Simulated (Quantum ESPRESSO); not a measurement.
# A series of single points on Al4Cd

System: Al4Cd (P4/mmm, 5 atoms in the cell).
Method: Kohn-Sham DFT of a periodic cell, PBE with D3, GBRV 1.5 PBEsol, no spin polarisation (Quantum ESPRESSO 7.5).

The 7 runs differ only in the geometry, by an even scaling of the cell at fixed fractional positions. The structure was built on a prototype by a generator; it need not be a known phase.

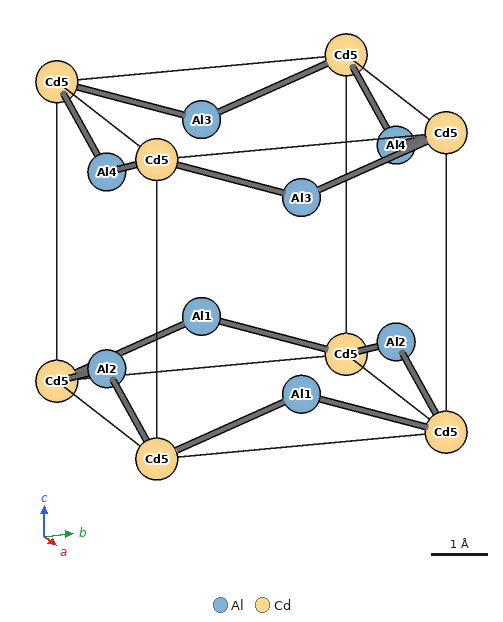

Figure 1. The structure of run 4 (ball-and-stick view of the cell of the calculation, seen slightly off an axis; atoms are numbered from 1 in the order of the input). An atom can appear more than once, as a periodic image.

**Input of run 4**
```
&CONTROL
  calculation = 'scf'
  prefix = 'pwscf'
  outdir = './tmp'
  pseudo_dir = './pseudo'
  tprnfor = .true.
  tstress = .true.
  disk_io = 'nowf'
/
&SYSTEM
  ibrav = 0
  nat = 5
  ntyp = 2
  ecutwfc = 45
  ecutrho = 360
  nbnd = 19
  input_dft = 'pbe'
  occupations = 'smearing'
  smearing = 'fd'
  degauss = 0.00999582
  vdw_corr = 'grimme-d3'
  dftd3_version = 3
  tot_charge = 0.5
/
&ELECTRONS
  conv_thr = 1d-09
  electron_maxstep = 120
  mixing_beta = 0.5
/
ATOMIC_SPECIES
Al    26.9815 al_pbesol_v1.uspp.F.UPF
Cd   112.4140 cd_pbesol_v1.uspp.F.UPF
CELL_PARAMETERS angstrom
   5.5211519800    0.0000000000    0.0000000000
   0.0000000000    5.5211519800    0.0000000000
   0.0000000000    0.0000000000    5.6078837500
ATOMIC_POSITIONS crystal
Al     0.0000000000    0.5000000000    0.1714650700
Al     0.5000000000    0.0000000000    0.1714650700
Al     0.0000000000    0.5000000000    0.8285349300
Al     0.5000000000    0.0000000000    0.8285349300
Cd     0.0000000000    0.0000000000    0.0000000000
K_POINTS automatic
5 5 5 0 0 0
```

Command:
```bash
OMP_NUM_THREADS=1 pw.x -in pw.in > pw.out
```

Lattice vectors (Å) and fractional positions of run 4:
```
   5.521152    0.000000    0.000000
   0.000000    5.521152    0.000000
   0.000000    0.000000    5.607884
Al  0.000000  0.500000  0.171465
Al  0.500000  0.000000  0.171465
Al  0.000000  0.500000  0.828535
Al  0.500000  0.000000  0.828535
Cd  0.000000  0.000000  0.000000
```

Run 2 differs from it as follows:
```diff
-   5.5211519800    0.0000000000    0.0000000000
-   0.0000000000    5.5211519800    0.0000000000
-   0.0000000000    0.0000000000    5.6078837500
+   5.4465326709    0.0000000000    0.0000000000
+   0.0000000000    5.4465326709    0.0000000000
+   0.0000000000    0.0000000000    5.5320922463
```

**Results, with one run withheld**

```csv
run,volume per atom (Å³),"free energy per atom, from the lowest run given (meV)",pressure (GPa)
1,32.138,154.32,7.89
2,32.822,?,?
3,33.505,93.26,6.47
4,34.189,66.89,5.89
5,34.873,42.81,5.41
6,35.557,20.61,5.00
7,36.241,0.00,4.66
```

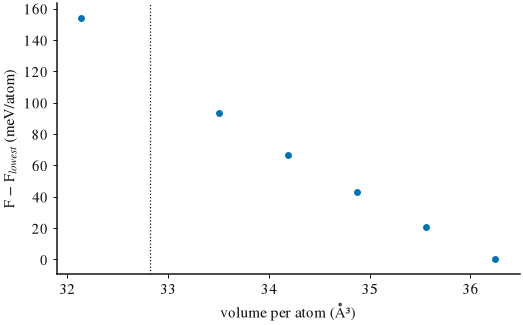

Figure 2. Free energy per atom of the runs given; the dotted line marks run 2.

Estimate the energy of run 2 from the others.

A cubic polynomial in V^(−2/3) (the Birch–Murnaghan form), fitted to the 6 runs given, misses them by at most 0.01 meV per atom. With x = V^(−2/3) − 0.09459 Å⁻², it reads F = 60.174 + 19578 x + 4.2187e+05 x² + 1.5561e+07 x³ (meV per atom). At run 2 it gives 122.20 meV per atom, and the run itself gives 122.27. The slope of the fit gives a pressure −dF/dV of 7.14 GPa there, and the run prints 7.14 GPa. The fit has no minimum inside this range.

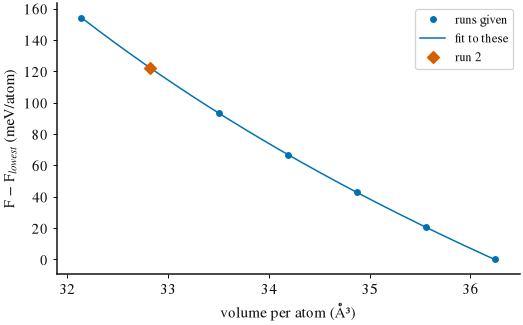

Figure 3. The fit and the withheld run.

**Some lines of the output (run 2)**
```
[...]
     total energy              =    -140.99896131 Ry
     total energy              =    -141.07870701 Ry
     total energy              =    -141.08723886 Ry
     total energy              =    -141.08763396 Ry
     total energy              =    -141.08773640 Ry
     total energy              =    -141.08774203 Ry
     total energy              =    -141.08774265 Ry
     total energy              =    -141.08774267 Ry
     total energy              =    -141.08774268 Ry
     the Fermi energy is     2.6788 ev
!    total energy              =    -141.08774268 Ry
     The total energy is F=E-TS. E is the sum of the following terms:
     Computing stress (Cartesian axis) and pressure
          total   stress  (Ry/bohr**3)                   (kbar)     P=       71.37
```

Notes: Settings chosen away from the usual ones: tot_charge set to 0.5. Further notes kept with the run: potentials made for another functional. Notes on the run: negative rho. Points of doubt noted for this run: potentials made for another functional. The cell is charged and computed with a neutralising background, so its energy and pressure depend on the cell and aren't those of a real crystal.

Run times: 7 timed runs behind this (PBE+D3 single point; inputs of 5 atoms) needed 35 to 40 s of wall time each (median 38 s), on one thread of Intel Xeon Platinum 8488C (Sapphire Rapids). The hosts were shared, so the times are rough.
